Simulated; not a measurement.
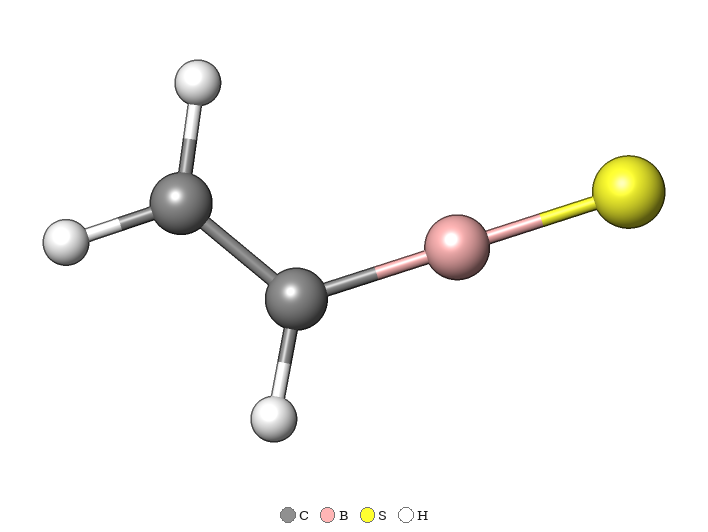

The geometry was computed by an optimisation with PBE0-D4/def2-TZVP. No frequency run is at hand to confirm it as a minimum. Level of theory: RKS PBE0-D4/def2-TZVPP.

Q: Give the HOMO energy (Kohn–Sham orbital) at this level.

A: −7.73 eV.

Q: Estimate the dispersion correction.

A: −11.3 kJ/mol.

Q: Estimate the HOMO–LUMO gap.

A: 5.79 eV.

The PBE0-D4/def2-TZVPP run behind this (7 atoms in its input) needed 2.4 s of wall time on 2 threads of AMD EPYC 7R43. The host was shared, and the program was a development build.
